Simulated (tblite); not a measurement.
**Geometry relaxation of C2H11FN2Si2 (part 1 of 2)**

System: C2H11FN2Si2, SMILES CNC[SiH2]N[SiH2]F.
Method: GFN2-xTB geometry optimisation, gas phase (tblite 0.8.0).

It belongs to a series of runs on one base structure; here: H on C replaced by NHCH3.

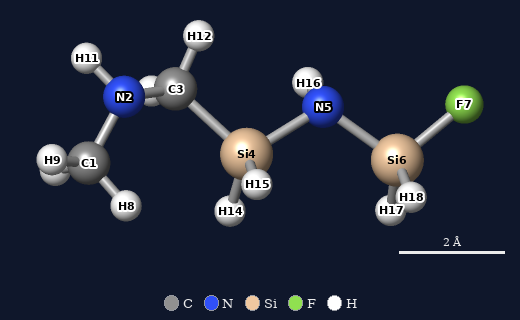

Figure 1. The input geometry (ball-and-stick view, seen at a tilt; atoms are numbered from 1 in the order of the input). Bond lengths as drawn: C–H 1.10 to 1.13 Å, C–N 1.43 to 1.44 Å, C–Si 1.85 Å, F–Si 1.71 Å, H–N 1.03 to 1.05 Å, H–Si 1.46 to 1.47 Å and N–Si 1.76 to 1.80 Å.

## Results in brief

```json
{"quantity": "outcome", "value": "converged"}
{"quantity": "total energy", "value": "−653.7762 eV"}
{"quantity": "hardware", "value": "1 CPU thread, shared host"}
{"quantity": "wall time", "value": "1.5 s"}
{"quantity": "peak memory", "value": "0.18 GiB"}
```

## Input
```
{"job": {"kind": "relax", "xc": "GFN2-xTB", "basis": "xTB"}, "charge": 0, "multiplicity": 1}
C     -2.865800    -0.174700    -0.172600
N     -2.066100     0.937500     0.277800
C     -0.812100     1.093200    -0.391700
Si     0.325200    -0.366100    -0.287000
N      1.979100     0.348800    -0.195100
Si     3.267800    -0.856200    -0.231000
F      4.724000     0.017100    -0.007100
H     -2.310800    -1.113500    -0.070400
H     -3.784100    -0.145900     0.490600
H     -3.224000    -0.039000    -1.213400
H     -2.644400     1.790100     0.192900
H     -0.299600     1.982100     0.048000
H     -0.959900     1.310700    -1.462100
H      0.166200    -1.202500    -1.482000
H      0.049200    -1.199400     0.895000
H      2.021000     1.010700    -1.014200
H      3.359100    -1.572600    -1.512400
H      3.066500    -1.813800     0.858400
```

The first line tells a small driver script what to run in tblite; the rest is the geometry in Å.

Launched with:
```bash
OMP_NUM_THREADS=1 python <driver script> task.json out
```

## Output
```
step      E/eV     max force
  0    -653.15626    2.192
  1    -653.39227    1.460
  2    -653.50225    0.924
  3    -653.54003    0.742
  4    -653.58915    0.465
  5    -653.60504    0.536
  6    -653.65256    0.453
  7    -653.66762    0.318
  8    -653.68105    0.240
  9    -653.68983    0.212
 10    -653.69957    0.243
 11    -653.70913    0.212
 12    -653.71676    0.197
 13    -653.72230    0.214
 14    -653.72668    0.214
 15    -653.73108    0.144
 16    -653.73497    0.126
 17    -653.73805    0.144
 18    -653.74101    0.134
 19    -653.74361    0.101
 20    -653.74531    0.083
 21    -653.74648    0.095
 22    -653.74744    0.099
 23    -653.74834    0.073
 24    -653.74917    0.070
 25    -653.75001    0.062
 26    -653.75074    0.073
 27    -653.75145    0.064
 28    -653.75203    0.057
 29    -653.75257    0.050
 30    -653.75309    0.053
 31    -653.75359    0.052
 32    -653.75399    0.047
 33    -653.75435    0.048
 34    -653.75475    0.051
 35    -653.75525    0.074
 36    -653.75589    0.079
 37    -653.75670    0.080
 38    -653.75767    0.099
 39    -653.75863    0.079
 40    -653.75938    0.063
 41    -653.75994    0.057
 42    -653.76045    0.058
 43    -653.76105    0.072
 44    -653.76162    0.069
 45    -653.76205    0.056
 46    -653.76241    0.048
 47    -653.76288    0.068
 48    -653.76356    0.088
 49    -653.76434    0.079
 50    -653.76493    0.053
 51    -653.76532    0.048
 52    -653.76568    0.058
 53    -653.76613    0.060
 54    -653.76661    0.063
 55    -653.76695    0.049
 56    -653.76716    0.036
 57    -653.76732    0.034
 58    -653.76749    0.033
 59    -653.76766    0.028
 60    -653.76781    0.028
 61    -653.76793    0.027
 62    -653.76806    0.035
 63    -653.76820    0.036
 64    -653.76833    0.023
 65    -653.76847    0.026
 66    -653.76859    0.025
 67    -653.76868    0.020
 68    -653.76877    0.018
 69    -653.76887    0.026
 70    -653.76900    0.030
 71    -653.76914    0.029
 72    -653.76929    0.026
 73    -653.76943    0.023
 74    -653.76957    0.029
 75    -653.76970    0.023
 76    -653.76980    0.023
 77    -653.76990    0.027
 78    -653.77004    0.027
 79    -653.77025    0.028
 80    -653.77048    0.028
 81    -653.77065    0.035
 82    -653.77076    0.031
 83    -653.77088    0.033
 84    -653.77107    0.032
 85    -653.77134    0.045
 86    -653.77162    0.053
 87    -653.77184    0.042
 88    -653.77205    0.045
 89    -653.77231    0.040
 90    -653.77263    0.033
 91    -653.77291    0.034
 92    -653.77310    0.040
 93    -653.77325    0.039
 94    -653.77342    0.035
 95    -653.77364    0.029
 96    -653.77384    0.040
 97    -653.77398    0.027
 98    -653.77408    0.026
 99    -653.77419    0.025
100    -653.77432    0.027
101    -653.77452    0.029
102    -653.77474    0.034
103    -653.77493    0.029
104    -653.77506    0.021
105    -653.77514    0.020
106    -653.77525    0.024
107    -653.77542    0.033
108    -653.77569    0.044
109    -653.77593    0.027
110    -653.77605    0.022
111    -653.77609    0.016
112    -653.77613    0.015
113    -653.77617    0.025
114    -653.77620    0.019
115    -653.77622    0.013
116    -653.77624    0.009
```

## Trajectory as extended XYZ (Å, eV, eV/Å), 12 of the 117 frames kept, from step=0 to step=116
```
18
Properties=species:S:1:pos:R:3:forces:R:3 step=0 energy=-653.15626
C    -2.8658   -0.1747   -0.1726   -1.1620   0.4230   0.4750
N    -2.0661    0.9375    0.2778   -0.6210   0.3000   0.5040
C    -0.8121    1.0932   -0.3917    0.1610   1.4200  -0.2240
Si    0.3252   -0.3661   -0.2870    1.3230  -0.4230   0.6570
N     1.9791    0.3488   -0.1951   -0.5580  -0.7380  -1.5700
Si    3.2678   -0.8562   -0.2310    0.8590   1.2470   0.2540
F     4.7240    0.0171   -0.0071   -1.8530  -1.1270  -0.3180
H    -2.3108   -1.1135   -0.0704   -0.3150   0.3010  -0.0030
H    -3.7841   -0.1459    0.4906    0.8970  -0.4820  -0.6750
H    -3.2240   -0.0390   -1.2134    0.2030  -0.3000   0.1180
H    -2.6444    1.7901    0.1929    0.4870  -0.4340   0.0530
H    -0.2996    1.9821    0.0480   -0.3730  -0.4450  -0.2550
H    -0.9599    1.3107   -1.4621   -0.0020   0.2290  -0.1980
H     0.1662   -1.2025   -1.4820    0.0280  -0.1210  -0.1040
H     0.0492   -1.1994    0.8950    0.2350   0.1610  -0.1220
H     2.0210    1.0107   -1.0142    0.3090  -0.6640   1.3160
H     3.3591   -1.5726   -1.5124    0.2030   0.2620   0.1970
H     3.0665   -1.8138    0.8584    0.1780   0.3900  -0.1040
18
Properties=species:S:1:pos:R:3:forces:R:3 step=11 energy=-653.70913
C    -2.8925   -0.1511   -0.1720    0.0190   0.1530   0.0410
N    -2.0887    0.9545    0.2999    0.1810   0.0390   0.0050
C    -0.8399    1.1395   -0.4230    0.1250  -0.0290  -0.0380
Si    0.3020   -0.3906   -0.3084   -0.1550   0.0010  -0.1440
N     1.9389    0.1699   -0.3530   -0.0960  -0.0410   0.0200
Si    3.2646   -0.9149   -0.2693    0.1500  -0.0310  -0.0570
F     4.5691   -0.0048   -0.0359    0.0370   0.0530  -0.0230
H    -2.3244   -1.0747   -0.0547   -0.0520   0.0730  -0.0220
H    -3.7903   -0.2094    0.4406   -0.0350  -0.0200   0.0130
H    -3.1936   -0.0544   -1.2239    0.0170  -0.0450  -0.0940
H    -2.6190    1.8237    0.2604   -0.0700  -0.1600   0.0000
H    -0.3390    2.0056    0.0240   -0.0460  -0.0870  -0.0110
H    -1.0032    1.3931   -1.4899   -0.0550  -0.0530   0.1030
H     0.1115   -1.2839   -1.4815   -0.0920   0.0720   0.1710
H     0.1574   -1.1531    0.9340   -0.0270   0.0670  -0.0540
H     2.1113    1.0547   -0.7991    0.0340   0.0750   0.0460
H     3.5073   -1.5730   -1.5536    0.0350  -0.0530   0.1890
H     3.1198   -1.7247    0.9288    0.0310  -0.0150  -0.1450
18
Properties=species:S:1:pos:R:3:forces:R:3 step=21 energy=-653.74648
C    -2.8908   -0.1420   -0.1803    0.0060   0.0300   0.0070
N    -2.0779    0.9466    0.3150    0.0340  -0.0090  -0.0100
C    -0.8458    1.1453   -0.4328    0.0400  -0.0300  -0.0010
Si    0.2808   -0.3906   -0.3344    0.0270  -0.0120   0.0300
N     1.9337    0.1258   -0.4218   -0.0160  -0.0450  -0.0150
Si    3.2967   -0.9116   -0.2880   -0.0140   0.0110   0.0120
F     4.5622    0.0555   -0.0648   -0.0150   0.0370  -0.0060
H    -2.3406   -1.0750   -0.0573   -0.0340   0.0340  -0.0130
H    -3.8018   -0.1962    0.4151   -0.0040   0.0130  -0.0400
H    -3.1628   -0.0403   -1.2435    0.0060  -0.0070   0.0290
H    -2.6230    1.8059    0.2949   -0.0020  -0.0360   0.0160
H    -0.3358    2.0032    0.0129   -0.0330   0.0000  -0.0120
H    -1.0473    1.4043   -1.4882    0.0200  -0.0180   0.0260
H     0.0052   -1.3171   -1.4506    0.0270   0.0360   0.0260
H     0.1435   -1.1029    0.9386   -0.0500   0.0240  -0.0180
H     2.1312    1.0787   -0.6780   -0.0400   0.0210  -0.0090
H     3.5981   -1.6432   -1.5050    0.0200  -0.0260  -0.0890
H     3.1656   -1.7400    0.8918    0.0290  -0.0220   0.0690
18
Properties=species:S:1:pos:R:3:forces:R:3 step=32 energy=-653.75399
C    -2.8930   -0.1342   -0.1900   -0.0030   0.0220  -0.0030
N    -2.0672    0.9357    0.3221   -0.0090  -0.0070   0.0410
C    -0.8388    1.1410   -0.4290   -0.0310  -0.0100   0.0000
Si    0.2740   -0.3998   -0.3232    0.0060  -0.0160   0.0130
N     1.9280    0.0895   -0.4620    0.0160   0.0130   0.0210
Si    3.3088   -0.9203   -0.3029    0.0130   0.0050   0.0070
F     4.5351    0.0987   -0.0863    0.0200   0.0170  -0.0190
H    -2.3663   -1.0800   -0.0617   -0.0320   0.0320  -0.0140
H    -3.8169   -0.1686    0.3866    0.0040  -0.0060  -0.0280
H    -3.1435   -0.0224   -1.2572    0.0040  -0.0070   0.0120
H    -2.6096    1.7960    0.3300    0.0120   0.0040  -0.0090
H    -0.3407    2.0096    0.0073    0.0130  -0.0210  -0.0060
H    -1.0443    1.3854   -1.4851   -0.0010   0.0250  -0.0240
H    -0.0012   -1.3229   -1.4357   -0.0040  -0.0390  -0.0040
H     0.0922   -1.0802    0.9595    0.0010  -0.0180   0.0170
H     2.1195    1.0631   -0.6314   -0.0090   0.0110  -0.0020
H     3.6327   -1.6555   -1.5160   -0.0110   0.0080  -0.0120
H     3.2223   -1.7287    0.8986    0.0110  -0.0120   0.0110
18
Properties=species:S:1:pos:R:3:forces:R:3 step=42 energy=-653.76045
C    -2.9146   -0.1093   -0.2093    0.0220   0.0260  -0.0020
N    -2.0648    0.9272    0.3310    0.0170   0.0100   0.0490
C    -0.8351    1.1122   -0.4254   -0.0150   0.0070   0.0040
Si    0.2682   -0.4372   -0.3008   -0.0110   0.0130  -0.0090
N     1.9201    0.0711   -0.4174    0.0040   0.0550  -0.0010
Si    3.3320   -0.9021   -0.3070   -0.0020  -0.0200  -0.0100
F     4.5416    0.1481   -0.1443   -0.0200  -0.0110  -0.0120
H    -2.4171   -1.0696   -0.0773   -0.0320  -0.0100  -0.0150
H    -3.8568   -0.1238    0.3376    0.0280   0.0100  -0.0130
H    -3.1263    0.0222   -1.2816   -0.0330  -0.0140  -0.0190
H    -2.5823    1.8023    0.3588    0.0050  -0.0010  -0.0200
H    -0.3145    1.9705    0.0066   -0.0310  -0.0070   0.0040
H    -1.0473    1.3649   -1.4789    0.0380  -0.0180  -0.0130
H     0.0204   -1.3825   -1.4019   -0.0190  -0.0090   0.0020
H     0.0499   -1.0924    0.9884    0.0370  -0.0340   0.0290
H     2.0894    1.0446   -0.6156   -0.0130  -0.0150   0.0200
H     3.6206   -1.6271   -1.5367    0.0090   0.0050   0.0160
H     3.3079   -1.7128    0.8973    0.0140   0.0110  -0.0110
18
Properties=species:S:1:pos:R:3:forces:R:3 step=53 energy=-653.76613
C    -2.9430   -0.0778   -0.2419    0.0020   0.0180   0.0100
N    -2.0656    0.9164    0.3297    0.0300   0.0290   0.0320
C    -0.8235    1.0773   -0.4090    0.0180   0.0020  -0.0100
Si    0.2668   -0.4803   -0.2569    0.0000   0.0270  -0.0170
N     1.9094    0.0566   -0.3860    0.0050   0.0190  -0.0180
Si    3.3478   -0.8816   -0.3234    0.0180  -0.0210  -0.0080
F     4.5306    0.2063   -0.2221   -0.0060  -0.0020  -0.0030
H    -2.4938   -1.0618   -0.1167    0.0170  -0.0190   0.0090
H    -3.8915   -0.0538    0.2898   -0.0450  -0.0330   0.0020
H    -3.1309    0.0758   -1.3147   -0.0320   0.0060  -0.0500
H    -2.5553    1.8065    0.3688   -0.0060   0.0140  -0.0200
H    -0.3046    1.9403    0.0162   -0.0060  -0.0370   0.0100
H    -1.0117    1.3141   -1.4720    0.0040  -0.0060   0.0170
H     0.0106   -1.4375   -1.3469    0.0050   0.0090   0.0090
H     0.0697   -1.1383    1.0346    0.0060  -0.0050   0.0250
H     2.0514    1.0397   -0.5583    0.0080  -0.0290   0.0160
H     3.6147   -1.6125   -1.5543   -0.0110   0.0070   0.0070
H     3.4101   -1.6830    0.8867   -0.0070   0.0210  -0.0100
```

Hardware used: one thread of Arm Neoverse N1. The machine was shared with other jobs.
